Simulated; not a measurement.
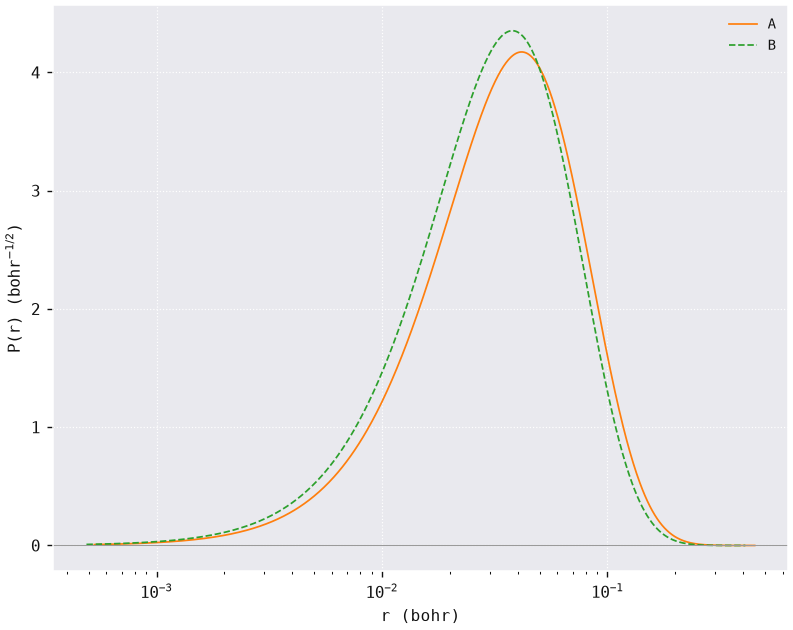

Two nuclei with the same 13 electrons, [Ne] 3s2 3p1 (3p1/2: 1), were computed: Am⁸²⁺; Lr⁹⁰⁺. Computed with the in-house radial solver: Dirac Kohn-Sham, PBE, spin-unpolarised, spherical densities, finite nucleus.

The plot shows P(r) = r R(r) of the 2p3/2 orbital in both runs (large components where relativistic).

> Assign A and B.

A is Am⁸²⁺ (⟨r⟩ = 0.0531 bohr, eigenvalue −26.22 keV); B is Lr⁹⁰⁺ (⟨r⟩ = 0.0484 bohr, eigenvalue −31.40 keV). The larger nuclear charge pulls the orbital in.

Two timed runs behind this took 0.09 s of wall time each, on one thread (processor not recorded).
